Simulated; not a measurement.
**Frequency calculation, with input and output: CH2AlN**

System: CH2AlN.
Method: MP2/6-31G*, RHF.

The geometry was optimised with MP2/6-31G*. Figures and captions count atoms from 1; the log counts them from 0 in places.

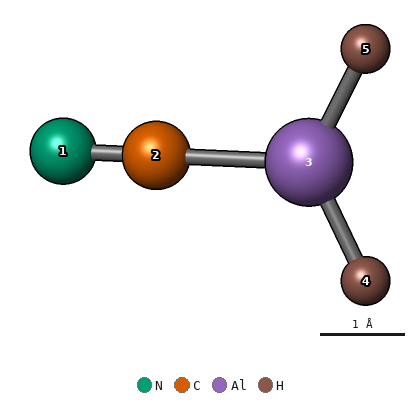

**Figure 1.** The structure as given in the input (ball-and-stick view, seen at a tilt; atoms are numbered from 1 in the order of the input). Sticks mark near contacts.

The input
```yaml
crystal:
  periodic: [false, false, false]
  atoms:
    - {symbol: "N", position_ang: [1.401377, -1.364467, 1.413772]}
    - {symbol: C, position_ang: [0.714358, -0.698093, 0.711844]}
    - {symbol: Al, position_ang: [-0.410317, 0.392973, -0.437851]}
    - {symbol: H, position_ang: [-1.638854, -0.316513, -1.128767]}
    - {symbol: H, position_ang: [-0.016665, 1.912399, -0.600396]}
basis:
  gaussian: {orbitals: "6-31G*"}
correlation: {method: mp2}
phonons: {temperatures: {t_min: 298.15, t_max: 298.15, t_step: 1}}
```

Machine: 1 thread of Arm Neoverse V2, 112 GiB of memory available, shared host.

Launch command:
```bash
dft run molecule.yaml --threads 1 --pin off --max-ram 3480MiB --events-out events.jsonl --progress --plain --runs-dir runs
```

Output
```
Functional definition: HF
  name "HF"
  exchange = exact_x
  correlation = 0
these checks for a lower state are left out or cut short: cluster_reference
560 factors; integrals over basis functions are off by at most 5.3e-4 eV
mean field evaluation 1: about -9123.8940 eV, gradient 2.6e1 eV
mean field evaluation 2: about -9123.8995 eV, gradient 2.6e1 eV
mean field evaluation 4: about -9125.9673 eV, gradient 2.9e0 eV
mean field evaluation 8: about -9126.0086 eV, gradient 5.0e-4 eV
mean field -9126.00860968 eV, -335.3746305750 hartree, gradient 1.1e-6 eV, S^2 0.000000; 0 other end points of the search recorded, 0 dependent functions left out; unrestricted orbitals would lower it
7 core orbitals not correlated: weight in the atoms' cores, before any rotation towards them, 1.000 or more for the frozen orbitals, at most 0.000 for the correlated occupied ones
reference -9126.00860968 eV, -335.3746305750 hartree; 7, 7 occupied and 39, 39 virtual orbitals, 560 factors
second order -9.09400072 eV of doubles, -0.00000000 eV of singles
the calculation of the forces begins
these checks for a lower state are left out or cut short: starts, cluster_reference, orbital_swaps, neighbouring_geometries, increment
560 factors; integrals over basis functions are off by at most 5.3e-4 eV
mean field evaluation 16: about -9125.9999 eV, gradient 7.0e-2 eV
mean field -9125.99991865 eV, -335.3743111855 hartree, gradient 1.0e-6 eV, S^2 0.000000; 0 other end points of the search recorded, 0 dependent functions left out; unrestricted orbitals would lower it
[... from here on the field's lines of each further geometry are left out, up to the last ...]
7 core orbitals not correlated: weight in the atoms' cores, before any rotation towards them, 1.000 or more for the frozen orbitals, at most 0.000 for the correlated occupied ones
reference -9126.00865930 eV, -335.3746323983 hartree; 7, 7 occupied and 39, 39 virtual orbitals, 560 factors
second order -9.09394805 eV of doubles, -0.00000000 eV of singles
the calculation of the forces begins
mean field evaluation 256: about -9126.0002 eV, gradient 7.0e-2 eV
these checks for a lower state are left out or cut short: starts, cluster_reference, orbital_swaps, neighbouring_geometries, increment
560 factors; integrals over basis functions are off by at most 5.3e-4 eV
mean field -9126.00855216 eV, -335.3746284611 hartree, gradient 2.6e-6 eV, S^2 0.000000; 0 other end points of the search recorded, 0 dependent functions left out
7 core orbitals not correlated: weight in the atoms' cores, before any rotation towards them, 1.000 or more for the frozen orbitals, at most 0.000 for the correlated occupied ones
reference -9126.00855216 eV, -335.3746284611 hartree; 7, 7 occupied and 39, 39 virtual orbitals, 560 factors
second order -9.09405428 eV of doubles, -0.00000000 eV of singles
the calculation of the forces begins
Total energy: -9135.10261040 eV, -335.7088289372 hartree
Atom 0 at     1.401377    -1.364467     1.413772 Å, force    -0.000501     0.000414    -0.000277 eV/Å
Atom 1 at     0.714358    -0.698093     0.711844 Å, force     0.000555    -0.000420     0.000176 eV/Å
Atom 2 at    -0.410317     0.392973    -0.437851 Å, force    -0.000444     0.000375    -0.000261 eV/Å
Atom 3 at    -1.638854    -0.316513    -1.128767 Å, force     0.000208    -0.000167     0.000186 eV/Å
Atom 4 at    -0.016665     1.912399    -0.600396 Å, force     0.000181    -0.000202     0.000176 eV/Å
Dipole moment:    -0.393693     0.381896    -0.402349 e Å
Vibrations: 212.12 219.29 554.05 561.54 632.13 796.27 2028.48 2047.52 2112.84 cm⁻¹, zero-point energy 0.568111 eV
Checks for a lower state left out: cluster_reference
```

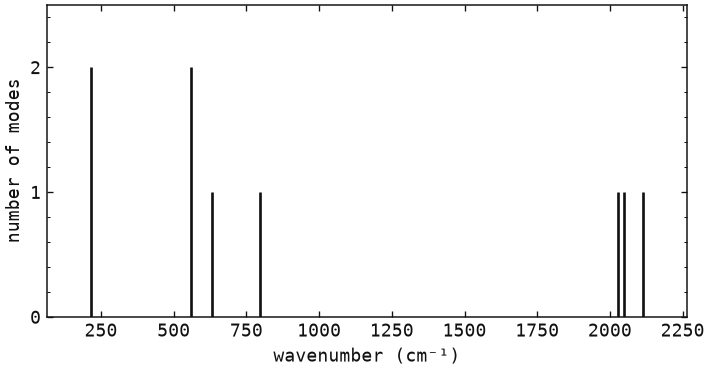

**Figure 2.** Harmonic vibrational wavenumbers from the force constants; neighbouring modes closer than 9 cm⁻¹ are counted in one stick. 9 modes from 212 to 2113 cm⁻¹, none imaginary.

Results in brief

| quantity | value |
| --- | --- |
| outcome | converged |
| total energy | −335.708829 hartree |
| SCF energy | −335.374631 hartree |
| MP2 energy | −335.708829 hartree |
| correlation energy | −0.334198 hartree |
| basis functions | 53 |
| largest force | 0.001 eV/Å |
| SCF solution under orbital rotations | stable within restricted orbitals |
| zero-point energy | 0.020878 hartree |
| wavenumbers, lowest and highest | 212 and 2113 cm⁻¹ |
| wall time | 19 s |
| peak memory | 0.099 GiB |
